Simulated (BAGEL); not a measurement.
**A BAGEL job on H2NO (SMILES N[O])**

Wanted: state gradients and their coupling of H2NO.

The results are computed with BAGEL 1.2.2.

2 further runs of the same task are left out: 1 that didn't finish, 1 set aside as unsound or not needed.

## Step 1: Starting point

The species is H2NO (4 atoms), meant as a doublet with charge 0. As SMILES, `N[O]`. Geometry: relaxed at GFN2-xTB.

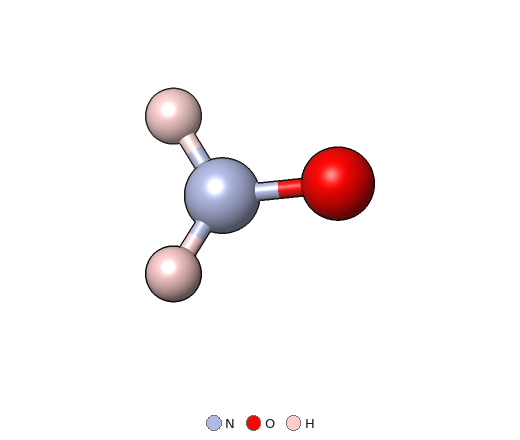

Viewed from a chosen angle; nitrogen light blue, oxygen red, hydrogen pink.

## Step 2: The job

Contents of input.json:

```json
{ "bagel": [

{
  "title": "molecule",
  "basis": "pcseg-1.json",
  "df_basis": "pcseg-1-autoaux.json",
  "angstrom": true,
  "dkh": true,
  "geometry": [
    { "atom": "N", "xyz": [   -0.015110,    0.041110,   -0.107550 ] },
    { "atom": "O", "xyz": [    0.804330,    0.357230,    0.819800 ] },
    { "atom": "H", "xyz": [   -0.968410,    0.390510,   -0.050090 ] },
    { "atom": "H", "xyz": [    0.179190,   -0.788850,   -0.662160 ] }
  ]
},
{
  "title": "hf",
  "charge": 1
},
{
  "title": "forces",
  "dipole": true,
  "grads": [
    {
      "title": "force",
      "target": 0
    },
    {
      "title": "force",
      "target": 1
    },
    {
      "title": "nacme",
      "target": 0,
      "target2": 1,
      "nacmtype": "full"
    }
  ],
  "method": [
    {
      "title": "casscf",
      "nstate": 2,
      "nact": 3,
      "nclosed": 7,
      "nspin": 1,
      "active": [5, 9, 10],
      "thresh": 1.0e-7,
      "maxiter": 3,
      "natocc": true
    }
  ]
}

]}
```

The basis set pcseg-1 is read from a file made from the Basis Set Exchange's data (not shown).

On the command line:

```console
BAGEL_NUM_THREADS=1 BAGEL input.json > input.out
```

The program printed:

```text
* using 1 threads per process

  ===============================================================
  ===============================================================

  *** Geometry ***

  { "atom" : "N", "xyz" : [     -0.028554,      0.077687,     -0.203240 ] },
  { "atom" : "O", "xyz" : [      1.519963,      0.675067,      1.549197 ] },
  { "atom" : "H", "xyz" : [     -1.830030,      0.737957,     -0.094656 ] },
  { "atom" : "H", "xyz" : [      0.338620,     -1.490710,     -1.251301 ] },

  Number of auxiliary basis functions:      264

  Since a DF basis is specified, we compute 2- and 3-index integrals:
    o Being stored without compression. Storage requirement is 0.003 GB

  Number of basis functions:       38
  Number of electrons      :       17

    * METHOD: MOLECULE                             0.03

  *** RHF ***

  === Nuclear Repulsion ===
    35.0747341112

      * DIIS with orbital gradients will be used.

  === RHF iteration (pcseg-1.json) ===
      0       -129.95950695          0.03447468           0.00
      1       -129.98048984          0.03293997           0.00
      2       -130.06966525          0.00339527           0.00
      3       -130.07205040          0.00136811           0.00
      4       -130.07255712          0.00073246           0.00
      5       -130.07277746          0.00024288           0.00
      6       -130.07279665          0.00004178           0.00
      7       -130.07279719          0.00001248           0.00
      8       -130.07279722          0.00000480           0.00
      9       -130.07279722          0.00000289           0.00
     10       -130.07279722          0.00000151           0.00
     11       -130.07279722          0.00000040           0.00
     12       -130.07279722          0.00000010           0.00
     13       -130.07279722          0.00000004           0.00
     14       -130.07279722          0.00000001           0.00
     15       -130.07279722          0.00000001           0.00
    * SCF iteration converged.

    * Permanent dipole moment:
           (    1.016854,     0.506874,     0.929953) a.u.

    * METHOD: HF                                   0.10

  The gradients will be computed analytically.
  ---------------------------
      CASSCF calculation
  ---------------------------

    ==== Active orbitals : =====
         Orbital 5
         Orbital 9
         Orbital 10
    ============================

    * nstate   :      2
    * nclosed  :      7
    * nact     :      3
    * nvirt    :     28
  === CASSCF iteration (pcseg-1.json) ===

    * Using the second-order algorithm

      0  0      -130.37461489     2.89e-02      0.00
      0  1      -130.18104339     0.00e+00      0.00

      1  0      -130.41091171     6.21e-04      0.03
      1  1      -130.18101020     0.00e+00      0.03

      2  0      -130.41079060     1.14e-04      0.03
      2  1      -130.18153648     0.00e+00      0.03

  ERROR: EXCEPTION RAISED:  Max iteration reached during the second-order optimization.
```

Wall time 0.36 s (1 thread of Arm Neoverse V1, shared host).

## Step 3: Reading the log

The iterations ended before the threshold was met.

The log says `ERROR: EXCEPTION RAISED:  Max iteration reached during the second-order optimization.`. The fault: the iteration cap is too low for convergence. To mend it: iteration cap at its default in place of 3.
